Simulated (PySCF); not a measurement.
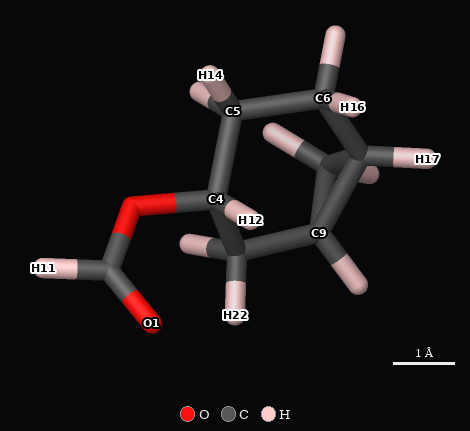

The structure as given in the input (stick view, seen at a tilt; atoms are numbered from 1 in the order of the input). Bond lengths as drawn: C–C 1.50 to 1.52 Å, C–H 1.09 to 1.11 Å and C–O 1.20 to 1.44 Å.

## Run report: C₈H₁₂O₂, NMR shielding calculation

The run: NMR shielding calculation of C₈H₁₂O₂. Method and program: GIAO PBE0/pcSseg-1 NMR shielding, non-relativistic, IEF-PCM tetrahydrofuran (PySCF 2.14.0).

The geometry comes from this level: PBE0-D3(BJ)/def2-SVP. It belongs to a series of runs on one base structure; here: solvent tetrahydrofuran. Figures and captions count atoms from 1; the log counts them from 0 in places.

Input
```
{"job": {"kind": "nmr", "xc": "PBE0", "basis": "pcSseg-1", "solvent": "tetrahydrofuran", "pop": false}, "charge": 0, "multiplicity": 1}
O      4.573043    -0.119676    -0.973582
C      4.361773    -0.014888     0.201340
O      3.214993     0.355072     0.759496
C      2.121064     0.657298    -0.120084
C      1.165031     1.556344     0.635362
C      0.069824     2.053848    -0.301265
C     -0.595314     0.941531    -1.081915
C     -1.131448    -0.277406    -0.398309
C      0.104747    -0.387024    -1.247500
C      1.455655    -0.628889    -0.591758
H      5.109607    -0.211164     0.998766
H      2.527192     1.197222    -0.992221
H      0.742634     1.001251     1.490337
H      1.722244     2.405858     1.058637
H     -0.684771     2.623577     0.266090
H      0.517520     2.763658    -1.018263
H     -1.168815     1.287805    -1.947744
H     -2.062395    -0.714114    -0.768537
H     -0.999532    -0.362604     0.685154
H     -0.026850    -0.877064    -2.216357
H      1.347571    -1.291746     0.283446
H      2.131592    -1.135273    -1.294929
```

The first line tells a small driver script what to run in PySCF; the rest is the geometry in Å.

Run on 1 CPU thread, shared host.

Command:
```bash
OMP_NUM_THREADS=1 python <driver script> task.json out
```

What the program printed
```
coarse grid: 18304 points
cycle   1  E = -461.7007902308  dE =  1.676e+00  |g| = 8.760e-01  |ddm| = 4.191e+00
cycle   2  E = -461.4678766939  dE =  2.329e-01  |g| = 1.432e+00  |ddm| = 1.384e+00
cycle   3  E = -461.8413816308  dE = -3.735e-01  |g| = 2.172e-01  |ddm| = 9.292e-01
cycle   4  E = -461.8493687134  dE = -7.987e-03  |g| = 7.696e-02  |ddm| = 1.769e-01
cycle   5  E = -461.8503134291  dE = -9.447e-04  |g| = 1.838e-02  |ddm| = 4.866e-02
cycle   6  E = -461.8503806670  dE = -6.724e-05  |g| = 5.241e-03  |ddm| = 1.574e-02
cycle   7  E = -461.8503864172  dE = -5.750e-06  |g| = 1.046e-03  |ddm| = 5.756e-03
final grid: 176544 points
cycle   8  E = -461.9335415750  dE = -5.929e-05  |g| = 1.450e-02  |ddm| = 4.766e-02
cycle   9  E = -461.9334987733  dE =  4.280e-05  |g| = 2.099e-02  |ddm| = 2.544e-02
cycle  10  E = -461.9335841322  dE = -8.536e-05  |g| = 1.529e-03  |ddm| = 1.468e-02
cycle  11  E = -461.9335845441  dE = -4.119e-07  |g| = 5.493e-04  |ddm| = 1.222e-03
cycle  12  E = -461.9335845940  dE = -4.984e-08  |g| = 1.983e-04  |ddm| = 5.069e-04
cycle  13  E = -461.9335846006  dE = -6.668e-09  |g| = 5.901e-05  |ddm| = 1.610e-04
cycle  14  E = -461.9335846013  dE = -6.823e-10  |g| = 8.134e-06  |ddm| = 5.653e-05
```

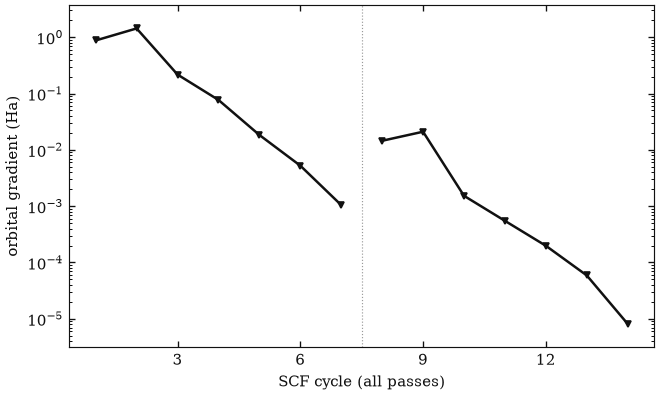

Convergence of the self-consistent field: orbital gradient against the SCF cycle. The dotted line marks the change from a coarse to the final integration grid. The first 7 cycles use a coarse grid, the final grid takes over at cycle 8, and the field converges after 14 cycles in all.

```
converged SCF energy = -461.9335846013

GIAO shielding tensors (ppm)
atom      isotropic    diamagn.    paramagn.     s11        s22        s33       span
  0 O      -87.773     403.945    -491.718   -361.029   -206.686    304.397    665.425
  1 C       17.253     240.491    -223.238    -80.547     56.818     75.488    156.035
  2 O       83.112     400.041    -316.929    -97.396    156.642    190.089    287.485
  3 C      113.245     252.479    -139.235     79.779    107.896    152.059     72.280
  4 C      158.197     246.744     -88.547    145.212    156.806    172.571     27.359
  5 C      159.619     244.441     -84.822    152.078    159.573    167.207     15.129
  6 C      172.421     254.018     -81.598    144.939    162.960    209.363     64.424
  7 C      172.601     249.974     -77.374    143.053    172.497    202.253     59.199
  8 C      175.579     252.273     -76.695    148.433    161.770    216.533     68.100
  9 C      153.250     248.674     -95.424    132.631    159.144    167.975     35.345
 10 H       23.327      22.117       1.210     18.556     23.193     28.231      9.675
 11 H       26.905      34.493      -7.588     23.542     26.873     30.299      6.757
 12 H       30.061      30.742      -0.681     26.553     28.814     34.817      8.264
 13 H       29.839      29.488       0.351     24.790     28.003     36.725     11.934
 14 H       29.260      29.022       0.238     24.054     26.977     36.748     12.693
 15 H       29.288      29.758      -0.470     24.655     27.232     35.978     11.323
 16 H       30.450      32.024      -1.574     23.134     27.088     41.128     17.994
 17 H       30.575      30.942      -0.367     24.607     25.875     41.243     16.636
 18 H       31.142      31.330      -0.188     24.760     31.160     37.507     12.747
 19 H       30.447      32.626      -2.178     22.476     27.562     41.304     18.828
 20 H       30.141      32.015      -1.874     24.824     30.295     35.306     10.482
 21 H       28.676      32.784      -4.109     22.912     28.874     34.241     11.330
```

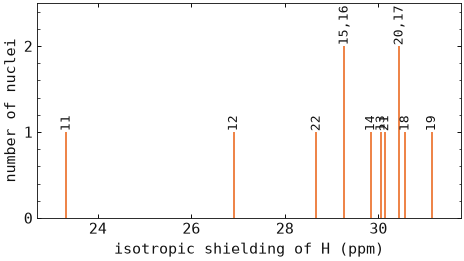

Isotropic shieldings of the hydrogen nuclei in this fixed geometry, labelled by atom number; shielding grows to the right, so chemical shift grows to the left. The least shielded is H11 (23.3 ppm), the most shielded H19 (31.1 ppm).

Summary

```json
{"quantity": "outcome", "value": "converged"}
{"quantity": "total energy", "value": "−461.933585 hartree"}
{"quantity": "HOMO", "value": "−7.64 eV"}
{"quantity": "LUMO", "value": "0.16 eV"}
{"quantity": "dipole moment", "value": "2.46 D"}
{"quantity": "isotropic shielding, O", "value": "−87.8 to 83.1 ppm"}
{"quantity": "isotropic shielding, C", "value": "17.3 to 175.6 ppm"}
{"quantity": "isotropic shielding, H", "value": "23.3 to 31.1 ppm"}
{"quantity": "wall time", "value": "71 s"}
{"quantity": "peak memory", "value": "1.3 GiB"}
```

Hardware: one thread of Intel Xeon Platinum 8375C. The machine was shared with other jobs.
